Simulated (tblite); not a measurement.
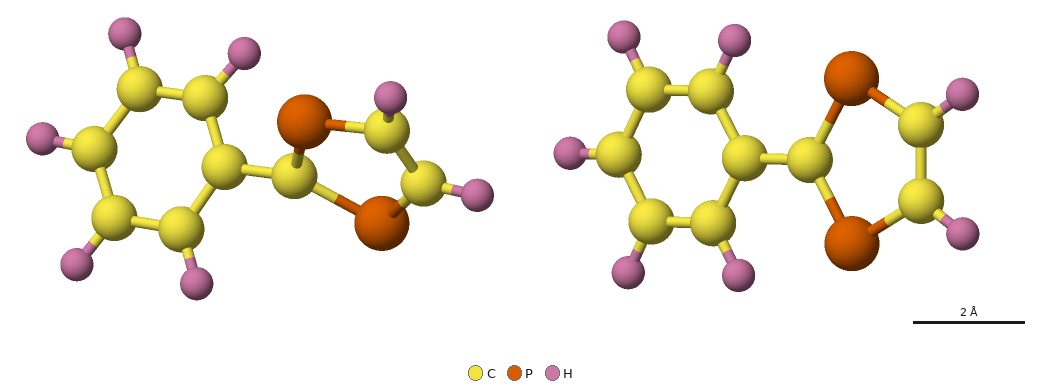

Two geometries of C9H7P2 (charge −1), drawn at one scale. One is the start of a relaxation, the other its converged end. A ball-and-stick model, seen at a tilt.

Theory: GFN2-xTB geometry optimisation, gas phase (tblite 0.8.0). 

### Which geometry has the lower energy?

The right one is the relaxed one. The energy falls by 223.6 kJ/mol in 98 geometry steps. The largest moves after the best rigid fit, 1.31 Å, are those of P and H atoms. Largest moves by element: P 1.31 Å, H 1.30 Å, C 0.62 Å. Near-neighbour distances that change, for instance: C–P 1.867 → 1.734 Å, C–C 1.447 → 1.374 Å, C–P 1.800 → 1.759 Å, C–C 1.413 → 1.378 Å. Among the angles between lasting bonds that change: C–C–H 146.0° → 122.1°, C–P–C 116.7° → 94.1°, C–C–P 142.9° → 121.9°. Among other motions, torsion angles change about C–C by about 60°.
